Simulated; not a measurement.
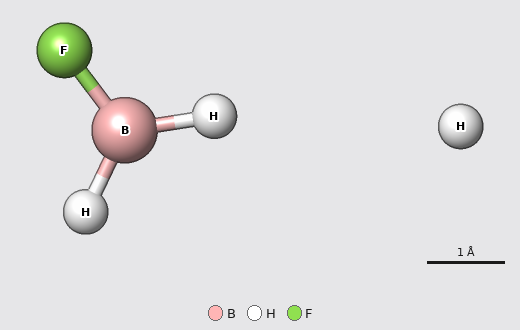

**Figure 1.** The starting structure (ball-and-stick view, seen on its broad side). Bond lengths as drawn: B–F 1.32 Å and B–H 1.19 to 1.20 Å.

**BH3F: nudged elastic band**

BH3F, multiplicity 2, computed with UKS PBE0/def2-mTZVP.

It belongs to a series of runs on one base structure; here: band between the two ends.

**Log**
```
Engine: dft, x86_64-unknown-linux-gnu
Functional definition: PBE0
  parameter a = 0.25
  parameter kappa = 0.804
  parameter beta = 0.06672455060314922
  exchange = (1 - a)*pbe_x(kappa = kappa, mu = beta*pi^2/3) + a*exact_x
  correlation = pbe_c(beta = beta)
469 factors; integrals over basis functions are off by at most 7.9e-4 eV
mean field evaluation 1: about -3436.7523 eV, gradient 1.8e1 eV
mean field evaluation 2: about -3436.2027 eV, gradient 2.4e1 eV
mean field evaluation 4: about -3437.7624 eV, gradient 4.7e-1 eV
mean field evaluation 8: about -3437.8025 eV, gradient 2.4e-2 eV
mean field evaluation 16: about -3437.8025 eV, gradient 3.9e-5 eV
mean field -3437.80250043 eV, -126.3369116645 hartree, gradient 3.9e-5 eV, S^2 0.750001; 0 other end points of the search recorded, 0 dependent functions left out
the calculation of the forces begins
reference -3437.80253091 eV, -126.3369127848 hartree; 9, 8 occupied and 38, 39 virtual orbitals, 469 factors
468 factors; integrals over basis functions are off by at most 1.6e-3 eV
mean field evaluation 32: about -3437.6684 eV, gradient 6.5e-6 eV
mean field -3437.66841453 eV, -126.3319840986 hartree, gradient 6.5e-6 eV, S^2 0.751484; 0 other end points of the search recorded, 0 dependent functions left out
[... from here on the field's lines of each further geometry are left out, up to the last ...]
NEB iter   1: max|band force component| = 2.502e0 eV/Å  barrier→ = 0.4377 eV  barrier← = 0.3036 eV  Δτ_max = 0.1002 Å  (186 SCF iters)
NEB iter   2: max|band force component| = 9.103e-1 eV/Å  barrier→ = 0.4528 eV  barrier← = 0.3187 eV  Δτ_max = 0.0344 Å  (150 SCF iters)
NEB iter   3: max|band force component| = 2.939e-1 eV/Å  barrier→ = 0.4389 eV  barrier← = 0.3048 eV  CI = image 3  Δτ_max = 0.0336 Å  (145 SCF iters)
NEB iter   4: max|band force component| = 2.821e-1 eV/Å  barrier→ = 0.4455 eV  barrier← = 0.3114 eV  CI = image 3  Δτ_max = 0.0490 Å  (140 SCF iters)
NEB iter   5: max|band force component| = 1.769e-1 eV/Å  barrier→ = 0.4435 eV  barrier← = 0.3095 eV  CI = image 3  Δτ_max = 0.1929 Å  (143 SCF iters)
NEB iter   6: max|band force component| = 2.049e0 eV/Å  barrier→ = 0.4430 eV  barrier← = 0.3090 eV  CI = image 3  Δτ_max = 0.0996 Å  (144 SCF iters)
NEB iter   7: max|band force component| = 5.334e-1 eV/Å  barrier→ = 0.4430 eV  barrier← = 0.3089 eV  CI = image 3  Δτ_max = 0.0376 Å  (141 SCF iters)
NEB iter   8: max|band force component| = 7.087e-2 eV/Å  barrier→ = 0.4430 eV  barrier← = 0.3089 eV  CI = image 3  Δτ_max = 0.0194 Å  (141 SCF iters)
the calculation of the forces begins
reference -3437.65806598 eV, -126.3316037963 hartree; 9, 8 occupied and 38, 39 virtual orbitals, 469 factors
469 factors; integrals over basis functions are off by at most 7.5e-4 eV
mean field -3437.35952670 eV, -126.3206326802 hartree, gradient 5.6e-5 eV, S^2 0.758954; 1 other end points of the search recorded, 0 dependent functions left out
the calculation of the forces begins
reference -3437.35955216 eV, -126.3206336157 hartree; 9, 8 occupied and 38, 39 virtual orbitals, 469 factors
NEB iter   9: max|band force component| = 4.558e-2 eV/Å  barrier→ = 0.4430 eV  barrier← = 0.3089 eV  CI = image 3  Δτ_max = 0.0000 Å  (256 SCF iters)
```

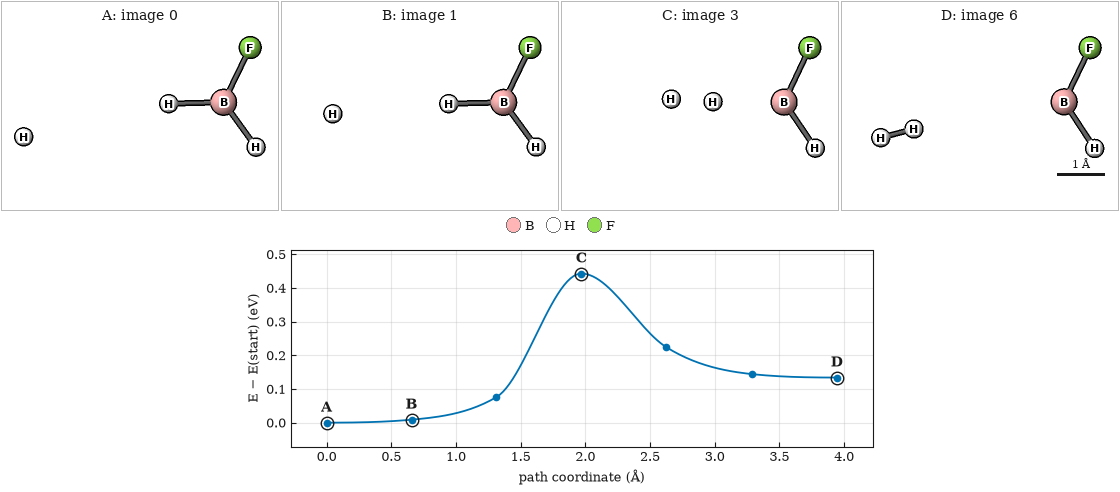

**Figure 2.** Images of the last band (counted from 0; ball-and-stick, seen on its broad side) above the energy along the path; the line is a cubic interpolation that uses the forces. The highest image is number 3, 0.443 eV above the start and 0.309 eV above the end (the climbing image); the end lies 0.134 eV above the start. The path is 3.94 Å long. The band converged in 9 iterations.

```
Total energy: -3437.35955216 eV, -126.3206336157 hartree
Atom 0 at     0.042711     0.001654    -0.032661 Å, force     0.012988     0.002716     0.011470 eV/Å
Atom 1 at    -0.005334     0.001590     1.511307 Å, force    -0.001567     0.000288     0.000368 eV/Å
Atom 2 at     1.053608    -0.000970    -0.679596 Å, force    -0.004175    -0.001230    -0.005265 eV/Å
Atom 3 at    -1.119788    -0.000823    -0.628587 Å, force    -0.006606    -0.001025    -0.006924 eV/Å
Atom 4 at    -0.083797    -0.001451     2.414537 Å, force    -0.000640    -0.000749     0.000352 eV/Å
Dipole moment:     0.130652     0.000100    -0.138904 e Å
this run last wrote the band of iteration 9 to [file]
```

**The last band as extended XYZ (Å, eV, eV/Å)**
```
5
Properties=species:S:1:pos:R:3:forces:R:3 image=0 energy=-3437.80250
B    -0.0147    0.0000   -0.3427    0.0122   0.0000  -0.0167
H    -0.1527    0.0000    0.8439    0.0014   0.0000   0.0020
H     1.0437    0.0000   -0.8990   -0.0215   0.0000   0.0105
F    -1.1025    0.0000   -1.0887    0.0079   0.0000   0.0027
H     0.1137    0.0000    4.0714    0.0001   0.0000   0.0016
5
Properties=species:S:1:pos:R:3:forces:R:3 image=1 energy=-3437.79356
B     0.0163    0.0024   -0.2053   -0.0455   0.0012  -0.0461
H    -0.0364    0.0181    0.9870    0.0195  -0.0001   0.0038
H     1.0273   -0.0054   -0.8410    0.0186  -0.0004   0.0089
F    -1.1242   -0.0069   -0.8684    0.0073  -0.0005   0.0010
H     0.0044   -0.0082    3.5127    0.0002  -0.0002   0.0324
5
Properties=species:S:1:pos:R:3:forces:R:3 image=2 energy=-3437.72641
B     0.0405    0.0006   -0.0685    0.0077  -0.0003  -0.0186
H     0.0484    0.0038    1.1311    0.0072   0.0003  -0.1368
H     1.0247   -0.0029   -0.7448    0.0042   0.0002  -0.0243
F    -1.1303    0.0007   -0.6734   -0.0050   0.0001  -0.0154
H    -0.0958   -0.0022    2.9405   -0.0141  -0.0004   0.1951
5
Properties=species:S:1:pos:R:3:forces:R:3 image=3 energy=-3437.35953
B     0.0427    0.0017   -0.0327    0.0130   0.0027   0.0115
H    -0.0053    0.0016    1.5113   -0.0016   0.0003   0.0004
H     1.0536   -0.0010   -0.6796   -0.0042  -0.0012  -0.0053
F    -1.1198   -0.0008   -0.6286   -0.0066  -0.0010  -0.0069
H    -0.0838   -0.0015    2.4145   -0.0006  -0.0007   0.0004
5
Properties=species:S:1:pos:R:3:forces:R:3 image=4 energy=-3437.57850
B     0.0850    0.0361   -0.2796   -0.0292   0.0447  -0.1227
H    -0.0254    0.0121    1.9366   -0.0080   0.0031   0.1656
H     1.0637   -0.0179   -0.9716    0.0203  -0.0222  -0.0935
F    -1.1142   -0.0147   -0.7882    0.0278  -0.0151  -0.0425
H    -0.1217   -0.0156    2.6877   -0.0108  -0.0106   0.0931
5
Properties=species:S:1:pos:R:3:forces:R:3 image=5 energy=-3437.65804
B     0.0660    0.0082   -0.5136   -0.0038   0.0018   0.0081
H    -0.0281    0.0046    2.2991   -0.0012  -0.0003   0.0260
H     1.0613   -0.0040   -1.1878   -0.0044  -0.0009  -0.0307
F    -1.1182   -0.0040   -1.0560    0.0095  -0.0007  -0.0259
H    -0.0936   -0.0048    3.0433   -0.0001   0.0000   0.0225
5
Properties=species:S:1:pos:R:3:forces:R:3 image=6 energy=-3437.66842
B    -0.0536    0.0008   -0.7112   -0.0018   0.0000  -0.0032
H    -0.0321    0.0005    2.6074   -0.0003   0.0000  -0.0005
H     1.0514   -0.0005   -1.1867    0.0008   0.0000   0.0004
F    -1.1094   -0.0005   -1.4745    0.0011   0.0000   0.0018
H     0.0311   -0.0003    3.3500    0.0002   0.0000   0.0016
```

The run was set up as follows.

**Input**
```yaml
crystal:
  periodic: [false, false, false]
  atoms:
    - { symbol: B, position_ang: [-0.014727, 0.0, -0.342655] }
    - { symbol: H, position_ang: [-0.152683, 0.0, 0.843909] }
    - { symbol: H, position_ang: [1.043677, 0.0, -0.898963] }
    - { symbol: F, position_ang: [-1.102535, 0.0, -1.088655] }
    - { symbol: H, position_ang: [0.113669, 0.0, 4.071364] }
magnetization:
  spin_polarized: true
  initial_magnetization: 1
basis:
  gaussian: { orbitals: def2-mTZVP }
hamiltonian:
  xc: pbe0
neb:
  order_check: false
  images: 5
  f_tol: 0.05
  max_iterations: 60
  final_atoms:
    - { symbol: B, position_ang: [-0.05362912, 0.00076318, -0.71120418] }
    - { symbol: H, position_ang: [-0.0320555, 0.00053892, 2.60736754] }
    - { symbol: H, position_ang: [1.05141013, -0.00045797, -1.18666163] }
    - { symbol: F, position_ang: [-1.10938053, -0.00054879, -1.47446546] }
    - { symbol: H, position_ang: [0.03105601, -0.00029534, 3.34996373] }
  initial_path:
    images:
      - { positions_ang: [[-0.014727, 0.0, -0.342655], [-0.152683, 0.0, 0.843909], [1.043677, 0.0, -0.898963], [-1.102535, 0.0, -1.088655], [0.113669, 0.0, 4.071364]] }
      - { positions_ang: [[-0.00775592, 0.0, -0.22833448], [-0.1054714, 0.0, 1.04267381], [1.04369586, 0.0, -0.79341448], [-1.11133426, 0.0, -0.9502124], [0.06826672, 0.0, 3.51428755]] }
      - { positions_ang: [[-0.00078485, 0.0, -0.11401396], [-0.0582598, 0.0, 1.24143861], [1.04371473, 0.0, -0.68786596], [-1.12013352, 0.0, -0.8117698], [0.02286445, 0.0, 2.95721111]] }
      - { positions_ang: [[0.00618623, 0.0, 0.00030656], [-0.01104821, 0.0, 1.44020342], [1.04373359, 0.0, -0.58231744], [-1.12893278, 0.0, -0.6733272], [-0.02253783, 0.0, 2.40013466]] }
      - { positions_ang: [[-0.01375222, 0.00025439, -0.23686369], [-0.01805064, 0.00017964, 1.82925813], [1.04629244, -0.00015266, -0.7837655], [-1.12241537, -0.00018293, -0.94037329], [-0.00467322, -9.845e-05, 2.71674435]] }
      - { positions_ang: [[-0.03369067, 0.00050879, -0.47403394], [-0.02505307, 0.00035928, 2.21831283], [1.04885129, -0.00030531, -0.98521357], [-1.11589795, -0.00036586, -1.20741937], [0.0131914, -0.00019689, 3.03335404]] }
      - { positions_ang: [[-0.05362912, 0.00076318, -0.71120418], [-0.0320555, 0.00053892, 2.60736754], [1.05141013, -0.00045797, -1.18666163], [-1.10938053, -0.00054879, -1.47446546], [0.03105601, -0.00029534, 3.34996373]] }
```

Run as:
```bash
dft run input.yaml --threads 1 --pin off --max-ram 2048MiB --backend cpu --events-out ev --progress --plain --runs-dir out
```

**Summary**

| quantity | value |
| --- | --- |
| outcome | converged |
| highest image above the start | 0.443 eV |
| highest image above the end | 0.309 eV |
| hardware | 1 thread of AMD EPYC (Zen 3), 64 GiB of memory available, shared host |
| wall time | 43 s |
| peak memory | 0.11 GiB |

**Remarks**

Whether the highest image is a saddle point, and of what order, was not checked.
